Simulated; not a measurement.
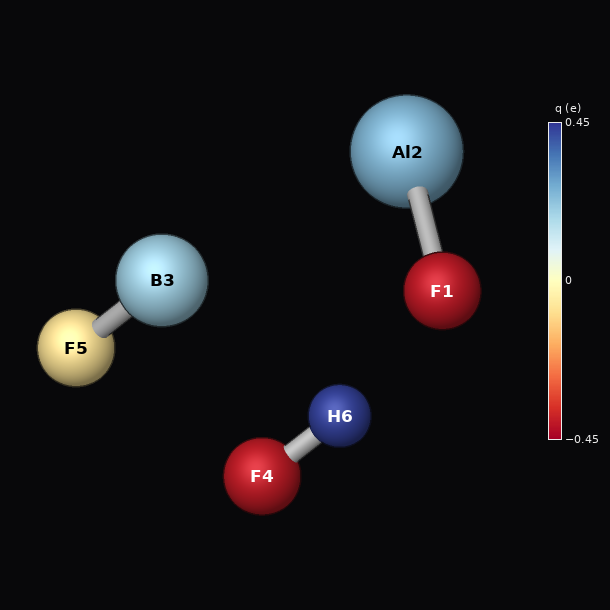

Atoms are coloured by their Mulliken charges. The computed structure is the end point of a PBE0-D4/def2-TZVP optimisation. No frequency run is at hand to confirm it as a minimum. Level of theory: RKS PBE0-D4/def2-TZVP.

Give the Mulliken charges atom by atom.

| atom | value (e) |
| --- | --- |
| F1 | −0.40 |
| Al2 | 0.25 |
| B3 | 0.19 |
| F4 | −0.40 |
| F5 | −0.08 |
| H6 | 0.43 |

Mulliken values depend strongly on the basis set and can even reverse the polarity of a bond.

Cost: the PBE0-D4/def2-TZVP run behind this (6 atoms in its input) took 2.6 min (wall time) on 2 threads of Arm Neoverse V2. The host was shared with other jobs. The program was a development build.
